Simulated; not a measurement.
# Calculations on SiHF3 and related structures

### Relaxation

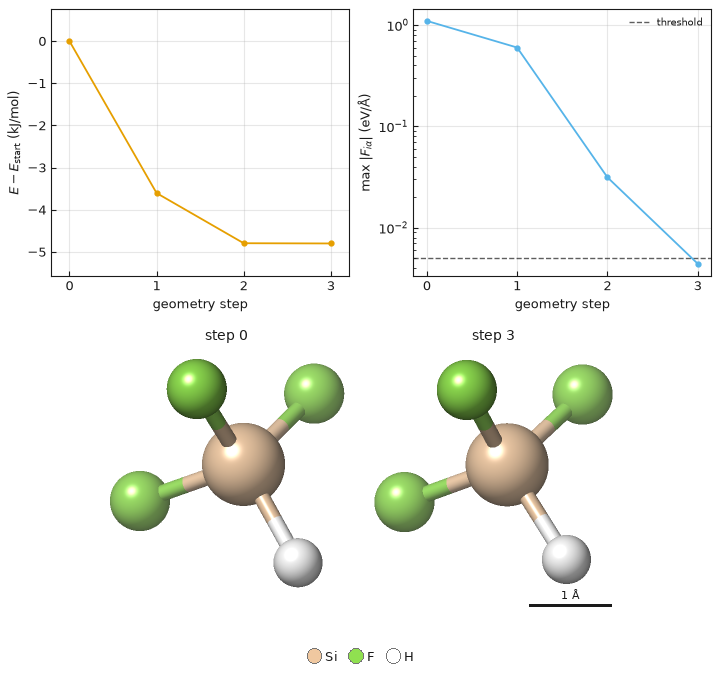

First and last geometry of a relaxation of SiHF3, with the history of the run. The picture is a ball-and-stick view, seen from a free direction.

It is one of the separated products of a reaction.

These are results of RKS PBE0-D4/def2-TZVP, not measurements. (force threshold 0.005 eV/Å; at most 200 steps)

> What do the curves and the structures tell?

It converged. The energy falls by 4.80 kJ/mol in 3 geometry steps. The largest force component goes from 1.1 to 0.0044 eV/Å. The largest move after the best rigid fit is that of the Si atom, 0.050 Å. Largest moves by element: Si 0.050 Å, H 0.046 Å, F 0.039 Å. Among the contacts that change: F–Si 1.583 → 1.573 Å, H–Si 1.456 → 1.462 Å. Among the angles between lasting bonds that change: F–Si–H 114.2° → 110.7°, F–Si–F 105.0° → 108.3°, F–Si–H 107.8° → 110.7°.

| step | E − E(0), kJ/mol | largest force component, eV/Å |
| --- | --- | --- |
| 0 | 0.00 | 1.1006 |
| 1 | -3.60 | 0.6008 |
| 2 | -4.79 | 0.0315 |
| 3 | -4.80 | 0.0044 |

### Relaxation

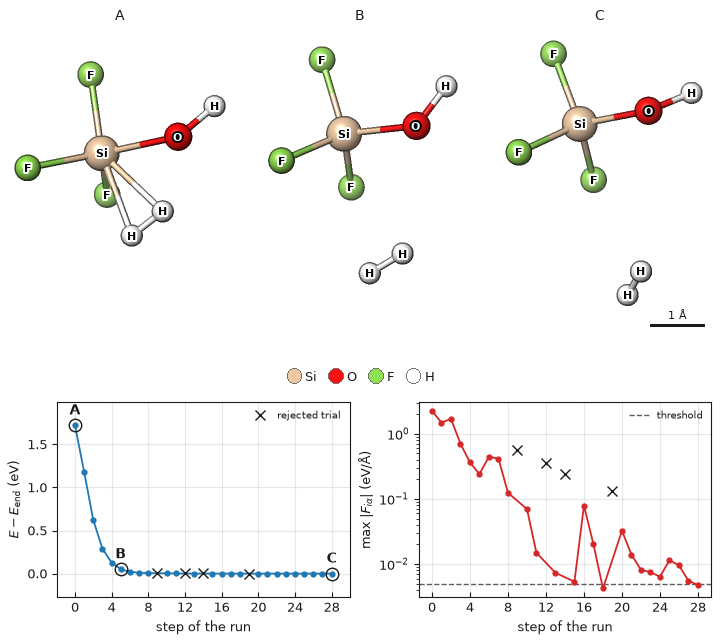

Frames of a relaxation of SiH$_{3}$OF$_{3}$ (started from a transition state, displaced along its imaginary mode), marked on the history of the run. A ball-and-stick model, seen at a tilt.

Theory: RKS PBE0-D4/def2-TZVP.

The input:
```yaml
crystal:
  periodic: [false, false, false]
  atoms:
    - {symbol: Si, position_ang: [0.401535, -0.199755, 0.316169]}
    - {symbol: O, position_ang: [-0.763899, -0.231489, -0.948982]}
    - {symbol: F, position_ang: [1.300122, -1.355877, -0.260098]}
    - {symbol: F, position_ang: [0.060064, -0.770475, 1.771810]}
    - {symbol: F, position_ang: [1.439146, 0.998848, 0.374306]}
    - {symbol: H, position_ang: [-1.047867, 0.844452, -0.045588]}
    - {symbol: H, position_ang: [-0.856945, 1.059326, 0.650475]}
    - {symbol: H, position_ang: [-0.532256, -0.345031, -1.858191]}
basis:
  gaussian: {orbitals: def2-TZVP}
hamiltonian: {xc: pbe0, dispersion: d4}
relax: {f_tol: 0.005, max_steps: 200}
```

Launched with:
```bash
dft run in.yaml --threads 4 --pin off --events-out ev --progress --plain --max-ram 9574MiB
```

> Describe the path.

The largest move after the best rigid fit is that of H6, 1.25 Å. Largest moves by element: H 1.25 Å, F 0.62 Å, Si 0.57 Å, O 0.53 Å. Some distances before and after: Si1–H7 1.811 → 3.498 Å, O2–H6 1.433 → 3.098 Å, Si1–H6 1.823 → 3.399 Å, Si1–O2 1.720 → 1.605 Å. Among the angles between lasting bonds that change: O2–Si1–F3 96.0° → 112.3°, O2–Si1–F4 121.2° → 107.7°, F3–Si1–F4 101.1° → 108.7°. After 24 accepted moves (28 points after the start) the energy has fallen by 1.720 eV. Largest force component: 2.3 eV/Å at the start, 0.0048 eV/Å at the end. The line search rejected the trial steps at points 9, 12, 14, 19 of the run, counted from 0. The forces were under the threshold at step 18 (counted from 0), but the run went on from there. From step 0 to 5: H6 moves most (0.83 Å), energy −1.669 eV. From step 5 to 28: H7 moves most (0.51 Å), energy −0.051 eV.

### Reaction

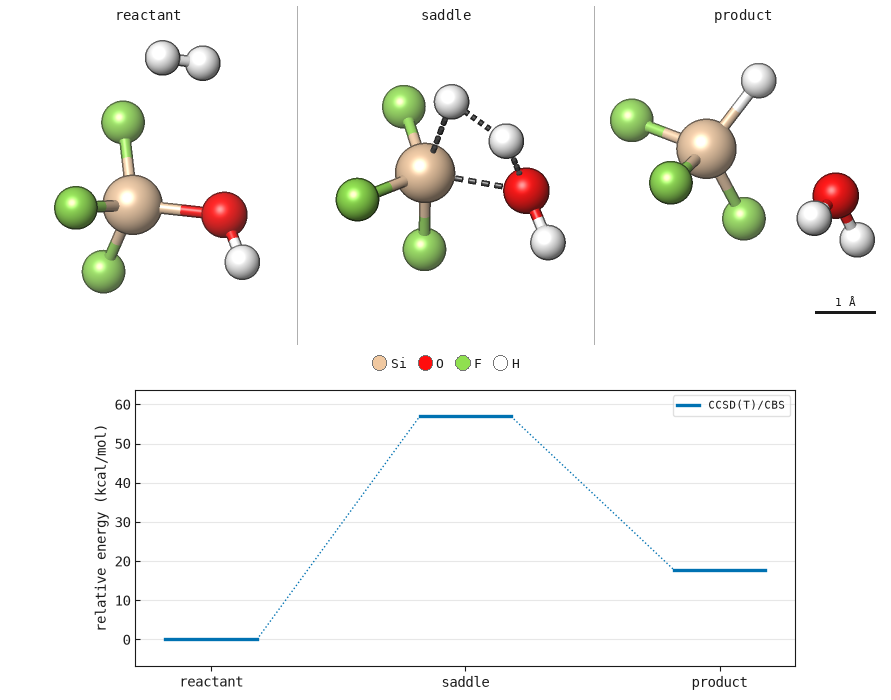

A reaction step of SiH3OF3, with its energy diagram. A ball-and-stick model, seen at a tilt. Dashed sticks mark bonds that form or break.

Stationary points at PBE0-D4/def2-TZVP, single-point energies with CCSD(T)/CBS (def2-TZVPP where no basis is named). The energies are electronic, without zero-point or thermal terms, and both ends are the minima reached downhill from the saddle, with any fragments still in contact. CCSD(T)/CBS stands for a frozen-core estimate: MP2 correlation extrapolated from def2-TZVPP and def2-QZVPP, CCSD(T) minus MP2 from the smaller set.

Q: Describe the step and its energetics.

A: Counted by bonded pieces, the reactant holds H₂ + SiHOF₃ and the product holds H₂O + SiHF₃. From the reactant over the saddle to the product, bonds form: H–Si (3.50 → 1.68 → 1.46 Å), H–O (3.10 → 1.13 → 0.96 Å). Bonds break: O–Si (1.60 → 1.79 → 2.72 Å), H–H (0.75 → 1.14 → 3.24 Å). The saddle has one imaginary mode, 1288i cm⁻¹. With CCSD(T)/CBS the barrier is 56.9 kcal/mol from the reactant and 39.1 kcal/mol from the product, and the product lies 17.8 kcal/mol above the reactant.

Wall-clock times, where recorded: PBE0-D4/def2-TZVP relaxation (5 atoms), 13 s; PBE0-D4/def2-TZVP (8 atoms), 2.4 min; PBE0-D4/def2-TZVP vibrational analysis (3 runs, 8 atoms), 2.7 to 3.2 min each. They ran on 4 threads of Intel Xeon at 2.5 GHz. This isn't a like-for-like benchmark. The hosts were shared with other jobs. The program was a development build.
